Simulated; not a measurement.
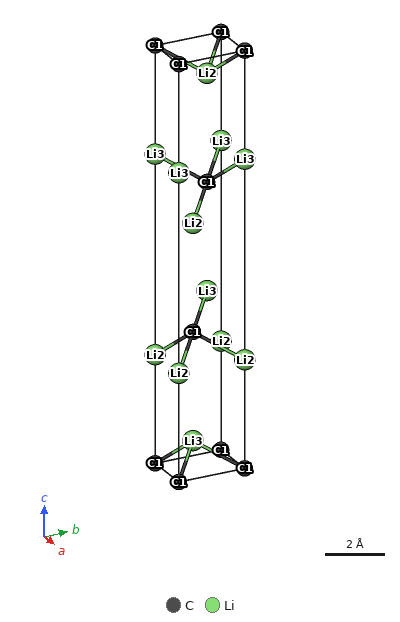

Figure 1. The input geometry (ball-and-stick view of the cell 3 times as large as that of the calculation, set on its symmetry axes, seen slightly off an axis; atoms are numbered from 1 in the order of the input). Near neighbours in the crystal (not all of them lie inside the picture): C has 6 Li at 2.12 Å; Li has 3 C at 2.12 Å.

## Geometry relaxation, with input and output: Li₂C (part 1 of 2)

- system: Li₂C (3 atoms in the cell)
- method: DFT, PBE, PAW with the program's default frozen-core files, scalar-relativistic, no spin polarisation

The structure was built on a prototype by a generator; it need not be a known phase. It belongs to a series of runs on one base structure; here: cell and atoms relaxed, PAW files. Figures and captions count atoms from 1; the log counts them from 0 in places.

**The input**
```yaml
crystal:
  lattice:
    - [1.5836668092, -0.9143304586, 4.8565782148]
    - [0.0, 1.8286609172, 4.8565782148]
    - [-1.5836668092, -0.9143304586, 4.8565782148]
  atoms:
    - { symbol: C, position: [0.0, 0.0, 0.0] }
    - { symbol: Li, position: [0.26, 0.26, 0.26] }
    - { symbol: Li, position: [0.74, 0.74, 0.74] }
kpoints:
  mp_grid: { grid: [13, 13, 13] }
scf:
  occupations: { method: fermi_dirac, width: 0.05 }
hamiltonian:
  xc: pbe
  pseudopotentials: { kind: paw }
output:
  forces: true
  stress: true
relax:
  f_tol: 0.005
  max_steps: 50
  cell: {}
```

Run on 1 thread of Arm Neoverse V1, 24 GiB of memory available, shared host.

Run as:
```bash
dft run input.yaml --threads 1 --pin off --max-ram 3072MiB --backend cpu --events-out ev --progress --plain --runs-dir out
```

**Output**
```
basis.fft_grid_basis auto: the FFT boxes are laid along the combinations [[1, 0, -1], [0, 1, -1], [0, 0, 1]] of the cell's own vectors, 3.167, 3.167 and 5.189 Å long. The dense box has 24×24×36 points. Along the cell's own vectors, as sized, it would have 36×36×36, 2.25 times as many. Of the 12 symmetry operations that the crystal satisfies within crystal.symmetry.tolerance (time reversal apart; of a slab, those that keep its plane) the dense box along the cell's own vectors carries 12, and the one as laid loses 8 of those. basis.fft_grid_basis: typed keeps the cell's own vectors: state it where this run's energies or levels are differenced outside the engine with another run's, or held beside a run that keeps those vectors.
Engine: dft, aarch64-unknown-linux-gnu
Pseudopotentials: kind: paw
Pseudopotential: C, paw, valence charge 4, recommended cutoff 420 eV (normal), C.paw
Pseudopotential: Li, paw, valence charge 3, recommended cutoff 420 eV (normal), Li.paw
Functional definition: PBE
  parameter kappa = 0.804
  parameter beta = 0.06672455060314922
  exchange = pbe_x(kappa = kappa, mu = beta*pi^2/3)
  correlation = pbe_c(beta = beta)
Crystal: 3 atoms, lattice volume = 42.194 Å³
Basis set: ecut = 420 eV, 827 PW (Γ), FFT grids on a1−a3, a2−a3, a3, exchange–correlation on 48×48×72 points (8 copies of the dense FFT grid, shifted against one another)
Bands: 9, of which v1, the nominal top of the filled ones, is band 5 counted from 1 (4 counted from 0)
Symmetry: 12 space group operations
Space group: R-3m (ITA 166), of the structure as read, at distance tolerance 3.5e-5 Å
k-points: 231 of 2197
Non-local potential: C, projectors of the file, l = 0: 2, l = 1: 2, l = 2: 1
Non-local potential: Li, projectors of the file, l = 0: 3, l = 1: 2, l = 2: 1
PAW form: soft (Blöchl's): semilocal exchange-correlation on the pseudo side does not see the compensation charge
PAW one-centre angular grid: C, 110 points (default); XC on 64 Gauss nodes
PAW one-centre angular grid: Li, 110 points (default); XC on 64 Gauss nodes
Initial density: superposition of atomic densities (neutral atoms: chi_scale 0, normalization atom), corrected by the library's trained network
Initial wavefunctions: pseudopotential atomic-orbital guess
Functional: x = pbe(κ = 0.804, μ = 0.2195149727645171), c = pbe(β = 0.06672455060314922)
SCF iter   1: F=—  HF=-657.344593 eV  |F-HF|=—  |Δ(HF+E_count)|=         —  Δρ=6.07e-3  dr2=1.13e-2  ethr=1.77e-3  ⟨swp⟩=4.1  Hψ=12039  notcnv=0
preconditioner: auto → none  [metal: Δε(μ)=0.015 eV  Ē_g=8.733 eV  σ=0.050 eV  W_gap=0.07  n_scr=2 (ndim 8)  ℏωp=14.0 eV  f_vac=0.000  D(μ)=1.34/eV (n_scr^D=8)  sad-step TF]
SCF iter   2: F=—  HF=-657.342918 eV  |F-HF|=—  |Δ(HF+E_count)|=   1.67e-3  Δρ=2.86e-3  dr2=2.65e-3  ethr=1.13e-4  ⟨swp⟩=1.0  Hψ=3928  notcnv=0
SCF iter   3: F=—  HF=-657.342926 eV  |F-HF|=—  |Δ(HF+E_count)|=   8.44e-6  Δρ=9.36e-4  dr2=7.48e-4  ethr=2.65e-5  ⟨swp⟩=1.8  Hψ=2644  notcnv=0
SCF iter   4: F=—  HF=-657.342766 eV  |F-HF|=—  |Δ(HF+E_count)|=   1.60e-4  Δρ=2.80e-4  dr2=2.14e-5  ethr=7.48e-6  ⟨swp⟩=2.0  Hψ=2515  notcnv=0
SCF iter   5: F=—  HF=-657.342778 eV  |F-HF|=—  |Δ(HF+E_count)|=   1.25e-5  Δρ=8.29e-5  dr2=1.24e-6  ethr=2.14e-7  ⟨swp⟩=1.9  Hψ=2558  notcnv=0
SCF iter   6: F=-657.342779 eV  HF=-657.342779 eV  |F-HF|=4.54e-9  |Δ(HF+E_count)|=   8.23e-7  Δρ=6.05e-6  dr2=1.75e-8  ethr=1.00e-9  ⟨swp⟩=2.7  Hψ=6926  notcnv=0
SCF 1 converged in 6 iterations: F = -657.342779 eV  dr2 = 1.75e-8
  greatest PAW one-centre occupation: 1.000 electrons in one spin orbital (limit 2), on the Li atom at site 2 (counted from 0), in its partial waves of l = 0
relax step   1: F+E_penalty+E_count = -657.34277928 eV  Δ(F+E_penalty+E_count) = +0.000e0 eV  max|allowed force component| = 1.997e-1 eV/Å  Δτ_max = 0.0000 Å  P = -2.278 GPa  Ω = 42.194 Å³  (6 SCF iters, dr2 threshold 1.00e-7 eV, accepted)
Crystal: 3 atoms, lattice volume = 37.130 Å³
Basis set: ecut = 420 eV, 711 PW (Γ), FFT grids on a1−a3, a2−a3, a3, exchange–correlation on 48×48×72 points (8 copies of the dense FFT grid, shifted against one another)
Initial density: handed on by an earlier stage of this run
Initial wavefunctions: those handed on with the density
iter 1 solved again at ethr=2.34e-3 eV; its pass at ethr=3.10e-3 eV (dr2=2.34e-1 eV) is discarded
SCF iter   1: F=—  HF=-657.478284 eV  |F-HF|=—  |Δ(HF+E_count)|=         —  Δρ=1.61e-2  dr2=2.34e-1  ethr=2.34e-3  ⟨swp⟩=1.0  Hψ=17229  notcnv=0
preconditioner: auto → none  [metal: Δε(μ)=0.008 eV  Ē_g=8.869 eV  σ=0.050 eV  W_gap=0.04  n_scr=2 (ndim 8)  ℏωp=14.9 eV  f_vac=0.000  D(μ)=0.97/eV (n_scr^D=2)]
SCF iter   2: F=—  HF=-657.426716 eV  |F-HF|=—  |Δ(HF+E_count)|=   5.16e-2  Δρ=4.76e-3  dr2=4.46e-3  ethr=2.34e-3  ⟨swp⟩=2.1  Hψ=2985  notcnv=0
SCF iter   3: F=—  HF=-657.428567 eV  |F-HF|=—  |Δ(HF+E_count)|=   1.85e-3  Δρ=2.18e-3  dr2=9.91e-4  ethr=4.46e-5  ⟨swp⟩=1.0  Hψ=3072  notcnv=0
SCF iter   4: F=—  HF=-657.429156 eV  |F-HF|=—  |Δ(HF+E_count)|=   5.89e-4  Δρ=4.03e-4  dr2=3.86e-5  ethr=9.91e-6  ⟨swp⟩=1.0  Hψ=2079  notcnv=0
SCF iter   5: F=—  HF=-657.429176 eV  |F-HF|=—  |Δ(HF+E_count)|=   2.05e-5  Δρ=3.69e-5  dr2=4.59e-7  ethr=3.86e-7  ⟨swp⟩=2.1  Hψ=2453  notcnv=0
SCF iter   6: F=-657.429176 eV  HF=-657.429176 eV  |F-HF|=8.27e-10  |Δ(HF+E_count)|=   3.64e-7  Δρ=2.25e-6  dr2=1.53e-9  ethr=3.00e-9  ⟨swp⟩=3.9  Hψ=5690  notcnv=0
SCF 2 converged in 6 iterations: F = -657.429176 eV  dr2 = 1.53e-9
[... from here on the iterations of each SCF are left out, up to the last one ...]
relax step   2: F+E_penalty+E_count = -657.42917640 eV  Δ(F+E_penalty+E_count) = -8.640e-2 eV  max|allowed force component| = 1.220e-1 eV/Å  Δτ_max = 0.1613 Å  P = -1.738 GPa  Ω = 37.130 Å³  energy of the carried Pulay correction = +3.575e-3 eV  (6 SCF iters, dr2 threshold 3.00e-7 eV, accepted)
Crystal: 3 atoms, lattice volume = 34.918 Å³
Basis set: ecut = 420 eV, 651 PW (Γ), FFT grids on a1−a3, a2−a3, a3, exchange–correlation on 48×48×72 points (8 copies of the dense FFT grid, shifted against one another)
preconditioner: auto → none  [metal: Δε(μ)=0.008 eV  Ē_g=9.333 eV  σ=0.050 eV  W_gap=0.04  n_scr=2 (ndim 8)  ℏωp=15.4 eV  f_vac=0.000  D(μ)=1.05/eV (n_scr^D=2)]
SCF 3 converged in 6 iterations: F = -657.445314 eV  dr2 = 1.46e-8
relax step   3: F+E_penalty+E_count = -657.44531435 eV  Δ(F+E_penalty+E_count) = -1.614e-2 eV  max|allowed force component| = 7.342e-2 eV/Å  Δτ_max = 0.0339 Å  P = -0.096 GPa  Ω = 34.918 Å³  energy of the carried Pulay correction = +5.284e-3 eV  (6 SCF iters, dr2 threshold 3.00e-7 eV, accepted)
Crystal: 3 atoms, lattice volume = 33.358 Å³
Basis set: ecut = 420 eV, 657 PW (Γ), FFT grids on a1−a3, a2−a3, a3, exchange–correlation on 48×48×72 points (8 copies of the dense FFT grid, shifted against one another)
preconditioner: auto → none  [metal: Δε(μ)=0.015 eV  Ē_g=9.610 eV  σ=0.050 eV  W_gap=0.08  n_scr=2 (ndim 8)  ℏωp=15.7 eV  f_vac=0.000  D(μ)=0.92/eV (n_scr^D=2)]
SCF 4 converged in 5 iterations: F = -657.462468 eV  dr2 = 9.21e-9
relax step   4: F+E_penalty+E_count = -657.46246808 eV  Δ(F+E_penalty+E_count) = -1.715e-2 eV  max|allowed force component| = 6.785e-2 eV/Å  Δτ_max = 0.0249 Å  P = +1.204 GPa  Ω = 33.358 Å³  energy of the carried Pulay correction = +6.550e-3 eV  (5 SCF iters, dr2 threshold 3.00e-7 eV, accepted)
Crystal: 3 atoms, lattice volume = 32.433 Å³
Basis set: ecut = 420 eV, 625 PW (Γ), FFT grids on a1−a3, a2−a3, a3, exchange–correlation on 48×48×72 points (8 copies of the dense FFT grid, shifted against one another)
preconditioner: auto → none  [metal: Δε(μ)=0.015 eV  Ē_g=9.748 eV  σ=0.050 eV  W_gap=0.07  n_scr=2 (ndim 8)  ℏωp=16.0 eV  f_vac=0.000  D(μ)=0.87/eV (n_scr^D=2)]
SCF 5 converged in 5 iterations: F = -657.482028 eV  dr2 = 8.46e-8
relax step   5: F+E_penalty+E_count = -657.48202827 eV  Δ(F+E_penalty+E_count) = -1.956e-2 eV  max|allowed force component| = 8.141e-2 eV/Å  Δτ_max = 0.0466 Å  P = +1.206 GPa  Ω = 32.433 Å³  energy of the carried Pulay correction = +7.327e-3 eV  (5 SCF iters, dr2 threshold 3.00e-7 eV, accepted)
Crystal: 3 atoms, lattice volume = 32.608 Å³
Basis set: ecut = 420 eV, 631 PW (Γ), FFT grids on a1−a3, a2−a3, a3, exchange–correlation on 48×48×72 points (8 copies of the dense FFT grid, shifted against one another)
preconditioner: auto → none  [metal: Δε(μ)=0.002 eV  Ē_g=9.782 eV  σ=0.050 eV  W_gap=0.01  n_scr=2 (ndim 8)  ℏωp=15.9 eV  f_vac=0.000  D(μ)=1.12/eV (n_scr^D=8)]
SCF 6 converged in 5 iterations: F = -657.496552 eV  dr2 = 2.18e-8
relax step   6: F+E_penalty+E_count = -657.49655249 eV  Δ(F+E_penalty+E_count) = -1.452e-2 eV  max|allowed force component| = 2.347e-2 eV/Å  Δτ_max = 0.0331 Å  P = +0.072 GPa  Ω = 32.608 Å³  energy of the carried Pulay correction = +7.178e-3 eV  (5 SCF iters, dr2 threshold 3.00e-7 eV, accepted)
Crystal: 3 atoms, lattice volume = 31.557 Å³
Basis set: ecut = 420 eV, 623 PW (Γ), FFT grids on a1−a3, a2−a3, a3, exchange–correlation on 48×48×72 points (8 copies of the dense FFT grid, shifted against one another)
preconditioner: auto → none  [metal: Δε(μ)=0.003 eV  Ē_g=10.040 eV  σ=0.050 eV  W_gap=0.01  n_scr=2 (ndim 8)  ℏωp=16.2 eV  f_vac=0.000  D(μ)=1.33/eV (n_scr^D=14)]
SCF 7 converged in 6 iterations: F = -657.505708 eV  dr2 = 2.41e-8
relax step   7: F+E_penalty+E_count = -657.50570824 eV  Δ(F+E_penalty+E_count) = -9.156e-3 eV  max|allowed force component| = 5.755e-2 eV/Å  Δτ_max = 0.0524 Å  P = +0.941 GPa  Ω = 31.557 Å³  energy of the carried Pulay correction = +8.079e-3 eV  (6 SCF iters, dr2 threshold 3.00e-7 eV, accepted)
Crystal: 3 atoms, lattice volume = 32.265 Å³
Basis set: ecut = 420 eV, 635 PW (Γ), FFT grids on a1−a3, a2−a3, a3, exchange–correlation on 48×48×72 points (8 copies of the dense FFT grid, shifted against one another)
preconditioner: auto → none  [metal: Δε(μ)=0.002 eV  Ē_g=10.113 eV  σ=0.050 eV  W_gap=0.01  n_scr=2 (ndim 8)  ℏωp=16.0 eV  f_vac=0.000  D(μ)=2.51/eV (n_scr^D=20)]
SCF 8 converged in 5 iterations: F = -657.522251 eV  dr2 = 7.39e-8
relax step   8: F+E_penalty+E_count = -657.52225056 eV  Δ(F+E_penalty+E_count) = -1.654e-2 eV  max|allowed force component| = 1.437e-1 eV/Å  Δτ_max = 0.0111 Å  P = +0.318 GPa  Ω = 32.265 Å³  energy of the carried Pulay correction = +7.469e-3 eV  (5 SCF iters, dr2 threshold 3.00e-7 eV, accepted)
Crystal: 3 atoms, lattice volume = 33.386 Å³
Basis set: ecut = 420 eV, 665 PW (Γ), FFT grids on a1−a3, a2−a3, a3, exchange–correlation on 48×48×72 points (8 copies of the dense FFT grid, shifted against one another)
preconditioner: auto → none  [metal: Δε(μ)=0.008 eV  Ē_g=10.040 eV  σ=0.050 eV  W_gap=0.04  n_scr=8 (ndim 8)  ℏωp=15.7 eV  f_vac=0.000  D(μ)=2.51/eV (n_scr^D=26)]
SCF 9 converged in 6 iterations: F = -657.540809 eV  dr2 = 3.73e-8
relax step   9: F+E_penalty+E_count = -657.54080861 eV  Δ(F+E_penalty+E_count) = -1.856e-2 eV  max|allowed force component| = 1.308e-1 eV/Å  Δτ_max = 0.0678 Å  P = -0.873 GPa  Ω = 33.386 Å³  energy of the carried Pulay correction = +6.527e-3 eV  (6 SCF iters, dr2 threshold 3.00e-7 eV, accepted)
Crystal: 3 atoms, lattice volume = 32.096 Å³
Basis set: ecut = 420 eV, 609 PW (Γ), FFT grids on a1−a3, a2−a3, a3, exchange–correlation on 48×48×72 points (8 copies of the dense FFT grid, shifted against one another)
preconditioner: auto → none  [metal: Δε(μ)=0.008 eV  Ē_g=10.315 eV  σ=0.050 eV  W_gap=0.04  n_scr=8 (ndim 8)  ℏωp=16.1 eV  f_vac=0.000  D(μ)=2.25/eV (n_scr^D=26)]
SCF 10 converged in 5 iterations: F = -657.534123 eV  dr2 = 2.39e-7
relax step  10: F+E_penalty+E_count = -657.53412334 eV  Δ(F+E_penalty+E_count) = +6.685e-3 eV  max|allowed force component| = 2.317e-1 eV/Å  Δτ_max = 0.0568 Å  P = +1.369 GPa  Ω = 32.096 Å³  energy of the carried Pulay correction = +7.614e-3 eV  (5 SCF iters, dr2 threshold 3.00e-7 eV, rejected (line search))
Crystal: 3 atoms, lattice volume = 32.863 Å³
Basis set: ecut = 420 eV, 641 PW (Γ), FFT grids on a1−a3, a2−a3, a3, exchange–correlation on 48×48×72 points (8 copies of the dense FFT grid, shifted against one another)
preconditioner: auto → none  [metal: Δε(μ)=0.009 eV  Ē_g=10.161 eV  σ=0.050 eV  W_gap=0.04  n_scr=8 (ndim 8)  ℏωp=15.9 eV  f_vac=0.000  D(μ)=2.39/eV (n_scr^D=26)]
SCF 11 converged in 9 iterations: F = -657.546718 eV  dr2 = 1.72e-12
relax step  11: F+E_penalty+E_count = -657.54671754 eV  Δ(F+E_penalty+E_count) = -5.909e-3 eV  max|allowed force component| = 9.279e-2 eV/Å  Δτ_max = 0.0951 Å  P = +0.169 GPa  Ω = 32.863 Å³  energy of the carried Pulay correction = +6.963e-3 eV  (9 SCF iters, accepted)
Crystal: 3 atoms, lattice volume = 32.881 Å³
preconditioner: auto → none  [metal: Δε(μ)=0.005 eV  Ē_g=10.173 eV  σ=0.050 eV  W_gap=0.02  n_scr=8 (ndim 8)  ℏωp=15.9 eV  f_vac=0.000  D(μ)=2.30/eV (n_scr^D=26)]
SCF 12 converged in 5 iterations: F = -657.549049 eV  dr2 = 1.74e-8
relax step  12: F+E_penalty+E_count = -657.54904912 eV  Δ(F+E_penalty+E_count) = -2.332e-3 eV  max|allowed force component| = 2.367e-3 eV/Å  Δτ_max = 0.0092 Å  P = +0.022 GPa  Ω = 32.881 Å³  energy of the carried Pulay correction = +6.948e-3 eV  (5 SCF iters, dr2 threshold 3.00e-7 eV, accepted)
Crystal: 3 atoms, lattice volume = 32.899 Å³
preconditioner: auto → none  [metal: Δε(μ)=0.005 eV  Ē_g=10.171 eV  σ=0.050 eV  W_gap=0.02  n_scr=8 (ndim 8)  ℏωp=15.9 eV  f_vac=0.000  D(μ)=2.31/eV (n_scr^D=26)]
SCF 13 converged in 5 iterations: F = -657.549079 eV  dr2 = 8.49e-10
relax step  13: F+E_penalty+E_count = -657.54907851 eV  Δ(F+E_penalty+E_count) = -2.939e-5 eV  max|allowed force component| = 1.610e-4 eV/Å  Δτ_max = 0.0050 Å  P = -0.002 GPa  Ω = 32.899 Å³  energy of the carried Pulay correction = +6.933e-3 eV  (5 SCF iters, dr2 threshold 1.75e-8 eV, accepted)
Basis set: ecut = 420 eV, 635 PW (Γ), FFT grids on a1−a3, a2−a3, a3, exchange–correlation on 48×48×50 points (8 copies of the dense FFT grid, shifted against one another)
Initial wavefunctions: pseudopotential atomic-orbital guess (no wavefunctions were taken with the density)
preconditioner: auto → none  [metal: Δε(μ)=0.003 eV  Ē_g=10.170 eV  σ=0.050 eV  W_gap=0.01  n_scr=8 (ndim 8)  ℏωp=15.9 eV  f_vac=0.000  D(μ)=2.31/eV (n_scr^D=26)]
SCF 14 converged in 6 iterations: F = -657.559749 eV  dr2 = 7.34e-12
relax step  14: F+E_penalty+E_count = -657.55974879 eV  Δ(F+E_penalty+E_count) = -1.067e-2 eV  max|allowed force component| = 2.711e-3 eV/Å  Δτ_max = 0.0000 Å  P = +0.324 GPa  Ω = 32.899 Å³  stress off target by 5.44e-1 GPa  SCF on the basis re-selected at this cell (its energy is not comparable with the rows above)  (6 SCF iters)
basis re-selected at this cell: Δ(F+E_penalty+E_count) = -1.067e-2 eV, ΔP = +0.326 GPa vs the last step (what re-selecting the basis moved, of the pressure what is left beyond the Pulay correction that the steps carried, after the strain that the cell walked since its last selection, with what the two solves' SCF thresholds leave and, on support functions, any second-order correction that the steps lacked; it is no measure of the basis error at this ecutwfc). The dense FFT grid was sized anew with the basis: this SCF ran on 24×24×25 points, the steps before it on 24×24×36, so part of this shift can come from that change (see relax.cell in the input reference). This SCF's stress stands 5.44e-1 GPa from its target on what of the cell is left free (relax.cell.stress_tol is 5.00e-2 GPa) and its largest allowed force component is 2.71e-3 eV/Å (relax.f_tol is 5.00e-3 eV/Å): not within both, so this SCF does not close the relaxation
Crystal: 3 atoms, lattice volume = 33.151 Å³
Basis set: ecut = 420 eV, 639 PW (Γ), FFT grids on a1−a3, a2−a3, a3, exchange–correlation on 48×48×50 points (8 copies of the dense FFT grid, shifted against one another)
preconditioner: auto → none  [metal: Δε(μ)=0.009 eV  Ē_g=10.136 eV  σ=0.050 eV  W_gap=0.05  n_scr=8 (ndim 8)  ℏωp=15.8 eV  f_vac=0.000  D(μ)=2.30/eV (n_scr^D=26)]
SCF 15 converged in 5 iterations: F = -657.561568 eV  dr2 = 3.77e-9
relax step  15: F+E_penalty+E_count = -657.56156818 eV  Δ(F+E_penalty+E_count) = -1.819e-3 eV  max|allowed force component| = 1.358e-3 eV/Å  Δτ_max = 0.0334 Å  P = -0.033 GPa  Ω = 33.151 Å³  energy of the carried Pulay correction = -2.232e-4 eV  (5 SCF iters, dr2 threshold 3.00e-7 eV, accepted)
Crystal: 3 atoms, lattice volume = 33.144 Å³
Basis set: ecut = 420 eV, 645 PW (Γ), FFT grids on a1−a3, a2−a3, a3, exchange–correlation on 48×48×50 points (8 copies of the dense FFT grid, shifted against one another)
preconditioner: auto → none  [metal: Δε(μ)=0.006 eV  Ē_g=10.138 eV  σ=0.050 eV  W_gap=0.03  n_scr=8 (ndim 8)  ℏωp=15.8 eV  f_vac=0.000  D(μ)=2.30/eV (n_scr^D=26)]
SCF 16 converged in 5 iterations: F = -657.561627 eV  dr2 = 1.34e-10
relax step  16: F+E_penalty+E_count = -657.56162701 eV  Δ(F+E_penalty+E_count) = -5.883e-5 eV  max|allowed force component| = 1.423e-3 eV/Å  Δτ_max = 0.0051 Å  P = -0.022 GPa  Ω = 33.144 Å³  energy of the carried Pulay correction = -2.176e-4 eV  (5 SCF iters, dr2 threshold 3.18e-8 eV, accepted)
Basis set: ecut = 420 eV, 645 PW (Γ), FFT grids on a1−a3, a2−a3, a3, exchange–correlation on 50×50×50 points (8 copies of the dense FFT grid, shifted against one another)
eigensolver tolerance schedule: the retry pair's looser diagonalisation over-reported the residual by 1209.11 of it (diagonalisation noise at 64.36 of the residual, at the tolerance the schedule requests for it); recorded, not acted on — ethr = c·dr2/N_el stays at c = 1.0e-1
preconditioner: auto → none  [metal: Δε(μ)=0.005 eV  Ē_g=10.138 eV  σ=0.050 eV  W_gap=0.03  n_scr=8 (ndim 8)  ℏωp=15.8 eV  f_vac=0.000  D(μ)=2.30/eV (n_scr^D=26)]
SCF 17 converged in 5 iterations: F = -657.562032 eV  dr2 = 1.02e-11
```

The run behind this (3 atoms in its input) took 87 s of wall time on one thread of Arm Neoverse V1. The machine was shared, so the time is rough. The program was a development build.
